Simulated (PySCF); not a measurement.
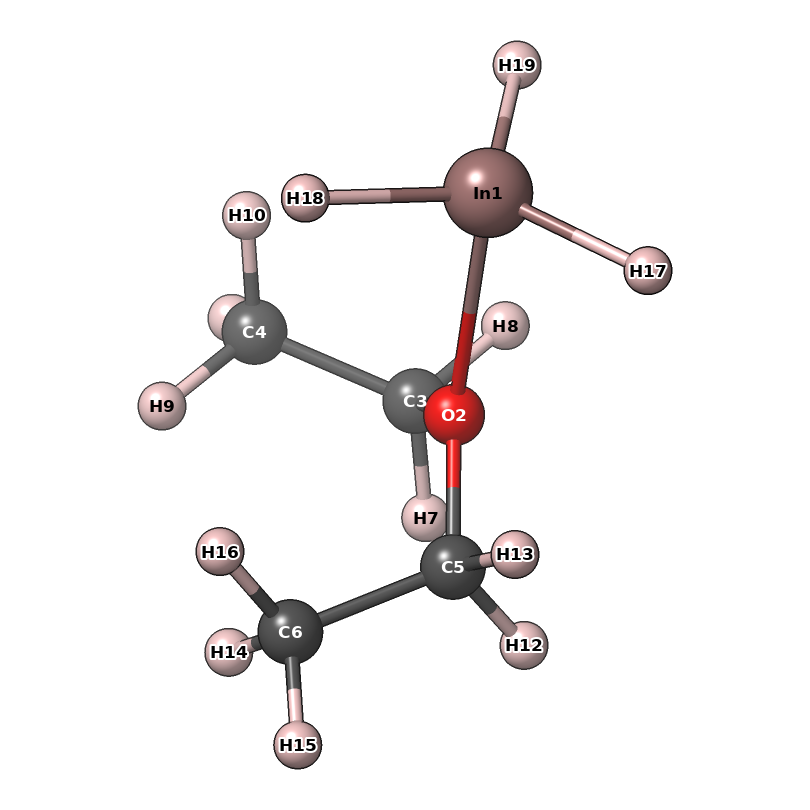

C3 lies behind O2. The molecule seen a little off the O2–C3 bond, O2 in front. Depth is shown by fading: the farther an atom, the more it takes the colour of the background. The geometry was computed by an optimisation with PBE0-D3(BJ)/def2-SVP. No frequency run is at hand to confirm it as a minimum.

> What is the torsion angle In1–O2–C3–C4? The sign is positive where the front bond must turn clockwise to cover the back bond.

−66°, synclinal (gauche).

Timing: a run of the PBE0-D3(BJ)/def2-SVP geometry optimisation behind this took 4.1 min of wall time on one thread of Arm Neoverse V2. Shared host.
